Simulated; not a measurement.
# MoS2 (2H monolayer): converging the G0W0 gap

Wanted: a G0W0 gap for MoS2 (2H monolayer) that is converged in bands and cutoff, or an estimate of the limit.

Program: an electronic-structure code. Level of theory: G0W0 on PBEsol, plane waves, PAW. Results are calculated unless marked as measured.

**1. Set-up**

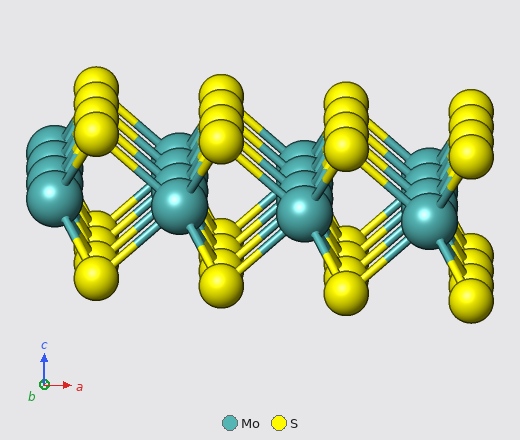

The cell as given, nearly edge on (molybdenum teal, sulfur yellow). 4×4×1 cells are drawn.

The cell holds 3 atoms: 1 Mo and 2 S. Its edges and angles: a = 3.117 Å, b = 3.117 Å, c = 29.500 Å, α = 90.0°, β = 90.0°, γ = 120.0°. Vacuum lies along c.

The structure was relaxed with PBEsol-D3(BJ). The runs that relaxed it are not among those shown. The default PAW set here is soft_2. Its files were made with PBE. The Coulomb interaction is cut off across the vacuum.

**2. 199 empty bands, screening to 50 eV**

G0W0 replaces the xc potential by the self-energy, built once from these orbitals. Only a window of levels is corrected, while the sums run over the empty bands that the input names.

input.yaml

```yaml
crystal:
  lattice:
    - [3.1166799325, 0.0, 0.0]
    - [-1.5583399662, 2.699123997, 0.0]
    - [0.0, 0.0, 29.5]
  atoms:
    - { symbol: Mo, position: [0.3333333333, 0.6666666667, 0.5] }
    - { symbol: S, position: [0.6666666667, 0.3333333333, 0.5530285341] }
    - { symbol: S, position: [0.6666666667, 0.3333333333, 0.4469714659] }
  periodic: [true, true, false]
kpoints:
  mp_grid: { grid: [9, 9, 1] }
hamiltonian:
  xc: pbesol
scf:
  occupations: { method: fixed }
gw:
  n_empty_bands: 199
  ecut_chi: 50
  qp_bands: [v2, c2]
  qp_kpoints: band_edges
  screening: { model: contour_deformation }
```

The run is started by

```
dft run input.yaml --threads 3 --pin off --max-ram 92160MiB --backend cuda --events-out ev --progress --plain --runs-dir out --devices 1 --max-vram 13GiB
```

Numbers of over 12 decimals in the logs are rounded to 6 here.

The log of the run:

```text
GPUs: using 1 of 1 available (devices: 1).
Engine: dft, x86_64-unknown-linux-gnu
Pseudopotentials: kind: paw
Pseudopotential: Mo, paw, valence charge 14, recommended cutoff 420 eV (normal), Mo.paw
Pseudopotential: S, paw, valence charge 6, recommended cutoff 420 eV (normal), S.paw
Functional definition: PBEsol
  exchange = pbesol_x
  correlation = pbesol_c
device memory: the entry about to start is reckoned to put 1.1 GiB on a device that reports 41.6 GiB free (of which the cap on the GPU budget leaves the run 13.0 GiB)
GPU FFT provider: cuFFT
GPU libraries: cuBLAS 13.8.2, cuFFT 12.4.0, cuSOLVER 12.3.4
Crystal: 3 atoms, lattice volume = 248.163 Å³
Basis set: ecut = 420 eV, 4803 PW (Γ)
Bands: 17, of which v1, the nominal top of the filled ones, is band 13 counted from 1 (12 counted from 0)
Symmetry: 12 space group operations
Space group: P-6m2 (ITA 187), of the structure as read, at distance tolerance 6.3e-5 Å
k-points: 12 of 81 (time reversal used)
Non-local potential: Mo, projectors of the file, l = 0: 3, l = 1: 2, l = 2: 2, l = 3: 1
Non-local potential: S, projectors of the file, l = 0: 2, l = 1: 2, l = 2: 2
PAW form: soft (Blöchl's): semilocal exchange-correlation on the pseudo side does not see the compensation charge
PAW frozen core: Mo, regenerated for the run's functional, and the local potential with it (the file was generated under x = pbe(κ = 0.804, μ = 0.219515), c = pbe(β = 0.066725))
PAW frozen core: S, regenerated for the run's functional, and the local potential with it (the file was generated under x = pbe(κ = 0.804, μ = 0.219515), c = pbe(β = 0.066725))
PAW one-centre angular grid: Mo, 590 points (default); XC on 64 Gauss nodes
PAW one-centre angular grid: S, 110 points (default); XC on 64 Gauss nodes
Initial density: superposition of atomic densities (neutral atoms: chi_scale 0, normalization atom), corrected by the library's trained network
Initial wavefunctions: pseudopotential atomic-orbital guess
GPU buffer pool allocated for 115200 grid points (all kernels)
GPU transforms: local potential and band sums: pruned to the plane-wave sphere, on 24×24×200
Functional: x = pbesol(κ = 0.804, μ = 0.123457), c = pbesol(β = 0.046)
SCF iter   1: F=—  HF=-6670.133653 eV  |F-HF|=—  |Δ(HF+E_count)|=         —  Δρ=3.44e-3  dr2=3.97e-2  ethr=1.77e-3  ⟨swp⟩=7.7  Hψ=1452  notcnv=0  defer=24
preconditioner: auto → none  [insulator: Δε(μ)=1.896 eV  Ē_g=8.259 eV  n_scr=16 (ndim 8)  ℏωp=10.0 eV  f_vac=0.761  ε∞_Penn≈2.5]
SCF iter   2: F=—  HF=-6670.156876 eV  |F-HF|=—  |Δ(HF+E_count)|=   2.32e-2  Δρ=4.58e-3  dr2=1.62e-1  ethr=1.53e-4  ⟨swp⟩=4.6  Hψ=588  notcnv=0  defer=24
SCF iter   3: F=—  HF=-6670.135277 eV  |F-HF|=—  |Δ(HF+E_count)|=   2.16e-2  Δρ=1.33e-3  dr2=4.56e-3  ethr=1.53e-4  ⟨swp⟩=3.9  Hψ=402  notcnv=0  defer=24
SCF iter   4: F=—  HF=-6670.136458 eV  |F-HF|=—  |Δ(HF+E_count)|=   1.18e-3  Δρ=3.46e-4  dr2=2.03e-4  ethr=1.75e-5  ⟨swp⟩=3.2  Hψ=480  notcnv=0  defer=24
SCF iter   5: F=—  HF=-6670.136609 eV  |F-HF|=—  |Δ(HF+E_count)|=   1.51e-4  Δρ=7.06e-5  dr2=2.36e-5  ethr=7.82e-7  ⟨swp⟩=3.7  Hψ=473  notcnv=0  defer=24
SCF iter   6: F=—  HF=-6670.136608 eV  |F-HF|=—  |Δ(HF+E_count)|=   1.46e-6  Δρ=2.52e-5  dr2=3.31e-6  ethr=9.08e-8  ⟨swp⟩=2.4  Hψ=347  notcnv=0  defer=24
SCF iter   7: F=-6670.136608 eV  HF=-6670.136608 eV  |F-HF|=3.71e-8  |Δ(HF+E_count)|=   1.89e-7  Δρ=5.63e-6  dr2=7.46e-8  ethr=3.85e-10  ⟨swp⟩=10.9  Hψ=1571  notcnv=0
SCF 1 converged in 7 iterations: F = -6670.136608 eV  dr2 = 7.46e-8
  greatest PAW one-centre occupation: 0.999 electrons in one spin orbital (limit 2), on the Mo atom at site 0 (counted from 0), in its partial waves of l = 0
device memory: the entry about to start is reckoned to put 1.2 GiB (of the 1.3 GiB reckoned in all, the device holds 0.1 GiB already) on a device that reports 41.5 GiB free (of which the cap on the GPU budget leaves the run 12.9 GiB)
NSCF: frozen V_eff on 12 k-points, pencils in batches of 32, up to order 68
the band table was solved once the SCF had ended and its energy, with any forces and stress, was formed, with the checks that follow a solve (1930 applications of the Hamiltonian). They found nothing against the state; the energy, forces and stress were not computed again (output.eigenvalues in the input reference)
device memory: the entry about to start is reckoned to put 4.8 GiB on a device that reports 44.3 GiB free (of which the cap on the GPU budget leaves the run 13.0 GiB)
NSCF: frozen V_eff on 12 k-points
G₀W₀ screening: q 1/12
[... further progress lines ...]
device memory: the entry about to start is reckoned to put 0.6 GiB on a device that reports 44.7 GiB free (of which the cap on the GPU budget leaves the run 13.0 GiB)
NSCF: frozen V_eff on 1 k-points
SCF converged after 7 iterations
Free energy (F): -6670.136608 eV
Harris-Foulkes:  -6670.136608 eV  (|F-HF|=3.71e-8)
Internal energy: -6670.136608 eV  (E = F + TS)
E sigma→0 (E₀):  -6670.136608 eV
Fermi energy:    -5.935946 eV
--- Per-component energies (eV) ---
  E_band       = -576.460089
  E_kinetic    = 657.634339
  E_local      = -45021.513381  (includes V_loc(G=0)·N_el)
  E_nonlocal   = 201.462851
  E_hartree    = 22072.900956
  E_xc         = -376.064977
  E_vxc        = -405.045537  (∫ρ·V_xc dr)
  E_paw        = -4311.979954  (= ΣΔE_a)
  E_vpaw       = -154.814739  (= ΣTr[D̂ρ^β])
  E_aug_tail   = 0.000033  (compensation charges beyond the density's cutoff)
  E_ewald      = 20107.090329
  E_core_change = 0.333198  (= ΣΔE_core)
  E_smearing   = -0.000000  (= −TS)
  E_closure    = -0.000000  (closes the sum)
  Σ components = -6670.136608   (vs F -6670.136608, Δ=0.00e0)
--- Band table (eV; the first three rows and the last of 12) ---
  k-point 0: bands = [... 9 lower, -7.8758, -7.3525, -7.3525, -6.1023, -2.9845, -2.9845, -2.7226, -2.7226]
  k-point 1: bands = [... 9 lower, -8.3200, -7.6534, -7.0172, -6.1762, -3.2441, -3.1995, -2.9399, -2.6616]
  k-point 2: bands = [... 9 lower, -8.2605, -7.7792, -7.1948, -6.6077, -3.7533, -3.3442, -3.0274, -2.0572]
  k-point 11: bands = [... 9 lower, -9.5141, -8.9438, -8.1766, -5.9359, -4.0395, -2.9306, -2.1765, -0.7003]
--- G₀W₀: contour deformation, 6 samples at zero and on the imaginary axis and 2 off it, 81 q-points, 199 empty bands' worth ---
  eigenvalues of the whole cell's RPA ε∞ on this k-mesh (on a slab, of 1 + 4πα/V) = 1.1677, 3.8710, 3.8710; static W/v taken at q = 0 is 0.474322
  bands read: the sum over 212 bands ends inside a degenerate multiplet in 1 slot, whose members it reads at an even weight; the widest, k=0: bands 212 to 213 (counted from 1) at 1/2 each
  gw.qp_kpoints: band_edges: 12 of 12 stored k-points solved, in 1 pass; an edge of the gap read off the rows below is read off those points alone
    ik  band        ε_KS         Σx   Σc(E_QP)       V_xc       Z   E_QP_lin       E_QP  E_QP is
     0    12     -7.3525   -20.3515     1.7087   -18.8491  0.7299    -7.1471    -7.1462  root
     0    13     -6.1023   -18.5192     1.1305   -17.5139  0.7303    -5.9774    -5.9771  root
     0    14     -2.9845   -13.6839    -3.7714   -18.4668  0.7313    -1.9410    -1.9730  root
     0    15     -2.9845   -13.6839    -3.7714   -18.4668  0.7313    -1.9410    -1.9730  root
     1    12     -7.0172   -18.5971     2.1367   -16.3709  0.7337    -7.1069    -7.1066  root
     1    13     -6.1762   -18.8453     1.1828   -17.8095  0.7293    -6.0296    -6.0292  root
     1    14     -3.2441   -13.3472    -3.6244   -17.8830  0.7263    -2.3049    -2.3327  root
     1    15     -3.1995   -13.7423    -3.8357   -18.6121  0.7370    -2.1337    -2.1654  root
     2    12     -7.1948   -18.0642     2.4600   -15.3932  0.7283    -7.4070    -7.4059  root
     2    13     -6.6077   -19.2707     1.3862   -18.0550  0.7247    -6.4378    -6.4372  root
     2    14     -3.7533   -13.1467    -3.5688   -17.6219  0.7342    -2.8229    -2.8469  root
     2    15     -3.3442   -14.4101    -3.6348   -19.0311  0.7239    -2.3260    -2.3580  root
     3    12     -7.1652   -19.5945     2.1478   -17.4886  0.7270    -7.1234    -7.1233  root
     3    13     -7.0073   -18.8279     1.5429   -17.4059  0.7228    -6.8868    -6.8864  root
     3    14     -3.5493   -15.4065    -3.8208   -20.3031  0.7239    -2.4364    -2.4735  root
     3    15     -3.5482   -13.9654    -3.8708   -18.8192  0.7270    -2.5340    -2.5652  root
     4    12     -6.8055   -18.9647     2.1234   -16.8129  0.7336    -6.8338    -6.8338  root
     4    13     -6.7046   -18.2287     1.5363   -16.7169  0.7334    -6.6801    -6.6801  root
     4    14     -3.4743   -16.5535    -4.1438   -21.8674  0.7187    -2.2568    -2.3043  root
     4    15     -3.0699   -15.1577    -4.3401   -20.5592  0.7127    -1.9610    -2.0086  root
     5    12     -6.8412   -18.3866     2.2835   -15.9518  0.7350    -6.9931    -6.9925  root
     5    13     -6.4328   -19.3131     1.3216   -18.1671  0.7262    -6.2580    -6.2573  root
     5    14     -3.7228   -13.1241    -3.4856   -17.5046  0.7342    -2.8045    -2.8279  root
     5    15     -3.3321   -13.8322    -3.9694   -18.8686  0.7404    -2.2319    -2.2651  root
[...]
10    12     -7.8773   -19.3599     2.8143   -16.4070  0.7092    -8.0166    -8.0160  root
    10    13     -6.2348   -19.1858     0.9653   -18.4622  0.7311    -5.9942    -5.9931  root
    10    14     -3.6944   -15.9032    -3.6628   -20.6361  0.7252    -2.5884    -2.6243  root
    10    15     -2.7178   -12.8443    -4.2158   -18.0908  0.7306    -1.6504    -1.6872  root
    11    12     -8.1766   -19.9780     2.9690   -16.9115  0.6966    -8.2745    -8.2741  root
    11    13     -5.9359   -19.2342     0.6562   -18.8715  0.7330    -5.6438    -5.6424  root
    11    14     -4.0395   -16.1551    -3.4371   -20.6788  0.7311    -2.9208    -2.9529  root
    11    15     -2.9306   -12.5251    -4.1366   -17.6780  0.7345    -1.8810    -1.9143  root
```

Elapsed: 19 s, on 1 × NVIDIA H100 80GB HBM3 (shared by 6 runs) with 3 threads of AMD EPYC 7R13 (Zen 3), shared host; peak memory 1.4 GiB.

Reading the cycles: dr2 is the Hartree energy of the density residual (eV), the measure of convergence; HF is the Harris–Foulkes estimate of the energy, which meets the free energy F at convergence.

This step gave:

* bands summed: 212
* plane waves in the screening matrix: 197
* q-points in the mesh: 81
* G0W0 gap on the mesh: 2.624 eV
* k of the valence top: 0.3333, 0.3333, 0
* k of the conduction bottom: 0.1111, 0.2222, 0
* starting gap on the mesh: 1.896 eV
* Z at the valence top: 0.7330
* Z at the conduction bottom: 0.7362
* least direct G0W0 gap on the computed points: 2.690 eV

The gap on the mesh goes from 1.90 eV to 2.62 eV, a correction of +0.73 eV, though a band edge has moved to another state.

**3. 481 empty bands, screening to 90 eV**

Another rung: the empty bands reach about as high as the screening cutoff, so the two stay in balance.

input.yaml: that of step 2 with these lines changed.

```diff
@@ -16,5 +16,6 @@
   occupations: { method: fixed }
+  convergence: { dr2_threshold: 1.0e-10 }
 gw:
-  n_empty_bands: 199
-  ecut_chi: 50
+  n_empty_bands: 481
+  ecut_chi: 90.0
   qp_bands: [v2, c2]
```

The log of the run:

```text
GPUs: using 1 of 1 available (devices: 1).
[...]
GPU FFT provider: cuFFT
GPU libraries: cuBLAS 13.8.2, cuFFT 12.4.0, cuSOLVER 12.3.4
Crystal: 3 atoms, lattice volume = 248.163 Å³
Basis set: ecut = 420 eV, 4803 PW (Γ)
Bands: 17, of which v1, the nominal top of the filled ones, is band 13 counted from 1 (12 counted from 0)
Symmetry: 12 space group operations
[...]
k-points: 12 of 81 (time reversal used)
[...]
GPU buffer pool allocated for 115200 grid points (all kernels)
[...]
SCF iter   1: F=—  HF=-6670.133653 eV  |F-HF|=—  |Δ(HF+E_count)|=         —  Δρ=3.44e-3  dr2=3.97e-2  ethr=1.77e-3  ⟨swp⟩=7.7  Hψ=1452  notcnv=0  defer=24
[...]
SCF iter  10: F=-6670.136608 eV  HF=-6670.136608 eV  |F-HF|=5.46e-12  |Δ(HF+E_count)|=  3.73e-11  Δρ=8.62e-8  dr2=2.98e-11  ethr=1.00e-12  ⟨swp⟩=9.2  Hψ=1337  notcnv=0
SCF 1 converged in 10 iterations: F = -6670.136608 eV  dr2 = 2.98e-11
[...]
NSCF: frozen V_eff on 12 k-points, pencils in batches of 32, up to order 68
[...]
NSCF: frozen V_eff on 12 k-points
G₀W₀ screening: q 1/12
[... further progress lines ...]
[...]
SCF converged after 10 iterations
Free energy (F): -6670.136608 eV
[...]
Internal energy: -6670.136608 eV  (E = F + TS)
E sigma→0 (E₀):  -6670.136608 eV
Fermi energy:    -5.935975 eV
[...]
--- Band table (eV; the first three rows and the last of 12) ---
  k-point 0: bands = [... 9 lower, -7.8758, -7.3525, -7.3525, -6.1023, -2.9845, -2.9845, -2.7226, -2.7226]
  k-point 1: bands = [... 9 lower, -8.3200, -7.6534, -7.0171, -6.1762, -3.2441, -3.1995, -2.9398, -2.6616]
  k-point 2: bands = [... 9 lower, -8.2605, -7.7792, -7.1947, -6.6077, -3.7533, -3.3442, -3.0274, -2.0572]
  k-point 11: bands = [... 9 lower, -9.5140, -8.9438, -8.1765, -5.9360, -4.0396, -2.9306, -2.1766, -0.7003]
[...]
0    12     -7.3525   -20.3516     1.3978   -18.8492  0.7242    -7.4573    -7.4571  root
     0    13     -6.1023   -18.5193     0.8652   -17.5139  0.7247    -6.2428    -6.2424  root
     0    14     -2.9845   -13.6839    -4.0699   -18.4668  0.7251    -2.2571    -2.2715  root
     0    15     -2.9845   -13.6839    -4.0699   -18.4668  0.7251    -2.2571    -2.2715  root
     1    12     -7.0171   -18.5970     1.8511   -16.3708  0.7282    -7.3957    -7.3922  root
     1    13     -6.1762   -18.8454     0.9105   -17.8095  0.7236    -6.3019    -6.3015  root
     1    14     -3.2441   -13.3472    -3.9074   -17.8830  0.7199    -2.6038    -2.6156  root
     1    15     -3.1995   -13.7423    -4.1198   -18.6121  0.7312    -2.4343    -2.4495  root
[...]
11    12     -8.1765   -19.9781     2.6969   -16.9116  0.6917    -8.5514    -8.5461  root
    11    13     -5.9360   -19.2343     0.3709   -18.8715  0.7275    -5.9278    -5.9278  root
    11    14     -4.0396   -16.1552    -3.7362   -20.6788  0.7244    -3.2371    -3.2521  root
    11    15     -2.9306   -12.5251    -4.3790   -17.6780  0.7296    -2.1389    -2.1568  root
```

Wall time 60 s (1 × NVIDIA H100 80GB HBM3 (shared by 6 runs) with 3 threads); peak memory 2.1 GiB; 88 s of CPU time.

Numbers from this step:

| Item | Value |
| --- | --- |
| bands summed | 494 |
| plane waves in the screening matrix | 519 |
| q-points in the mesh | 81 |
| G0W0 gap on the mesh | 2.649 eV |
| k of the valence top | 0.3333, 0.3333, 0 |
| k of the conduction bottom | 0.1111, 0.2222, 0 |
| starting gap on the mesh | 1.896 eV |
| Z at the valence top | 0.7275 |
| Z at the conduction bottom | 0.7305 |
| least direct G0W0 gap on the computed points | 2.676 eV |

Against the run with 9×9×1 mesh, 199 empty bands, screening to 50 eV, the gap moves by +0.03 eV.

**4. Convergence and cost**

Times are wall times on 1 × NVIDIA H100 80GB HBM3 (shared by 6 runs) with 3 threads of AMD EPYC 7R13 (Zen 3), shared host, good to a factor of about two.

```
 mesh        files            frequency  bands summed  cutoff (eV)  start (eV)  G0W0 (eV)  time  host memory (GiB)
9×9×1  default PAW  contour deformation           212           50       1.896      2.624  19 s                1.4
9×9×1  default PAW  contour deformation           494           90       1.896      2.649  60 s                2.1
```

The parts of the quasiparticle energy at the two band edges (eV; QP = start + Σx + Σc − Vxc):

```csv
run,edge,start,Σx,Σc,Vxc,Z,QP
212 bands,valence top,-5.94,-19.23,0.66,-18.87,0.73,-5.64
212 bands,conduction bottom,-3.95,-13.49,-3.48,-17.90,0.74,-3.02
494 bands,valence top,-5.94,-19.23,0.37,-18.87,0.73,-5.93
494 bands,conduction bottom,-3.95,-13.49,-3.75,-17.90,0.73,-3.28
```

 Where G0W0 reorders the edges (212 bands and 494 bands), the two states listed lie further apart at the start than the starting gap.

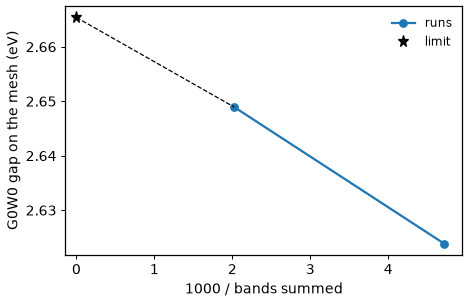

The gap against one over the number of bands; the dashed line carries the two highest rungs to the limit.

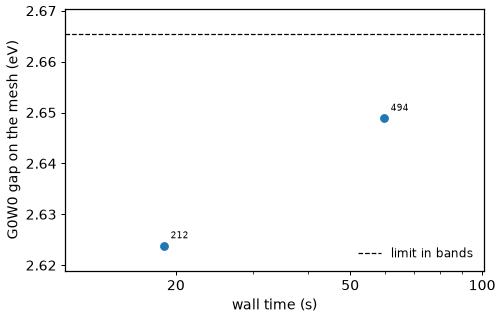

Result against wall time.

**5. What came out**

| Quantity | Value |
| --- | --- |
| 212 bands, 50 eV | 2.624 eV |
| 494 bands, 90 eV | 2.649 eV |
| estimated limit in bands and cutoff | 2.67 eV |
| mesh and start | 9×9×1, PBEsol |

In words: A line in one over the bands through the two rungs gives 2.67 eV, +0.02 eV from the top rung; with two points alone it is an unchecked estimate. The rungs stand 0.04 eV (212 bands) and 0.02 eV (494 bands) from it. From 212 to 494 bands the gap moves by +0.03 eV while the time grows 3.2-fold. Σc changes by −0.29 eV at the valence top and −0.26 eV at the conduction bottom, so the levels themselves move more than the gap between them. The mesh in the plane is coarse for a sheet; gap and any exciton binding can still move on denser ones. The many-body steps are scalar-relativistic: spin-orbit coupling is not in them.

[Paths, hosts, dates, memory and timing lines, banners, echoed tables and standing remarks are left out of the program output.]

[Logs are printed without paths, hosts, clocks, repeated set-up lines and the standing remarks that a program may print on its own settings, such as how far it seeks lower states.]

[Runs of the session that timed out or met a known fault of the program may be left out.]

[Cells called generated may have been cut or substituted from an entry of the Crystallography Open Database or the Materials Project.]

[Hosts, paths, dates, database ids (printed as entryN), source tags and the programs' standing remarks are cut or masked in the printed files.]
